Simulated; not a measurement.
# Gate voltage at the highest density: 1T-PbClBr monolayer

A layer charged from one gate needs a voltage that grows with the carrier density; the slope is e over the total capacitance.

How it was computed: unnamed code, plane waves with PAW datasets (the program's set soft_2), PBE-D3(BJ); isolated slab, charged sheet 4 Å from the outer atoms behind model barriers, atoms held, Fermi-Dirac smearing of 0.05 eV. The voltage is that of the gate against the layer's Fermi level, from the uncharged case, which has a gap of 2.99 eV.

| run | added electrons (10¹³ per cm²) | gate voltage (V) |
| --- | --- | --- |
| run 1 | −1.00 | −2.05 |
| run 2 | −2.00 | −2.72 |
| run 3 | −4.00 | −4.01 |
| run 4 | −7.00 | −5.93 |
| run 5 | −11.00 | ? |

**Question.** What value belongs in the row marked “?”, and how far can the other rows tell?

A least-squares line through the 4 rows shown has slope 0.6455 and intercept −1.4183; no row lies more than 0.01 V off it. The capacitance is 1.602/0.6455 = 2.48 µF/cm², against 2.21 µF/cm² for plates 4 Å apart in vacuum; it is the larger, as where the added charge has its centre outside the outer atoms (not examined here). The intercept is mostly the shift of the Fermi level from inside the gap to the band edge. At −11.00 it gives 0.6455 × (−11.00) + (−1.4183) = −8.52 V, beyond the rows fitted. Rounding and scatter of the rows alone allow about ±0.035 V there.

The run itself gives −8.48 V: a miss of +0.04 V, or 0.5 % of the value. The capacitance rises a little towards the highest density.

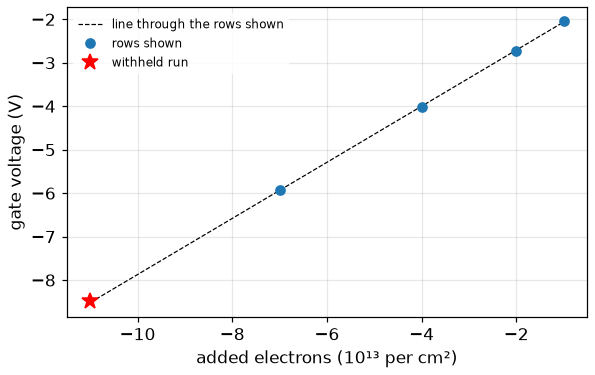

The fit and the withheld run.

**Limits.** The gates are model sheets, not atoms, and low densities sample few k-points. Spin-orbit coupling is left out, which changes the bands of elements this heavy.

Wall times in the study that this comes from, which may hold more runs than are used here (PBE-D3(BJ), PbBrCl, 3 atoms, cutoff 420 eV), all on 4 threads of Intel Xeon 6975P-C (Granite Rapids), shared host:

| run | charge | k-mesh | wall time |
| --- | --- | --- | --- |
| cell relaxation | 0 | 12×12×1 | 31 s |
| SCF, bands and DOS | 0 | 36×36×1 | 28 s |
| SCF | +0.016467 | 36×36×1 | 28 s |
| SCF | +0.032935 | 36×36×1 | 26 s |
| SCF | +0.065869 | 36×36×1 | 28 s |
| SCF | +0.115272 | 36×36×1 | 31 s |
| SCF | +0.181141 | 36×36×1 | 31 s |
| SCF, bands and DOS | -0.032935 | 36×36×1 | 36 s |
| SCF, bands and DOS | -0.098804 | 36×36×1 | 32 s |
| relaxation of atoms | -0.098804 | 18×18×1 | 20 s |
| relaxation of atoms | -0.032935 | 18×18×1 | 17 s |
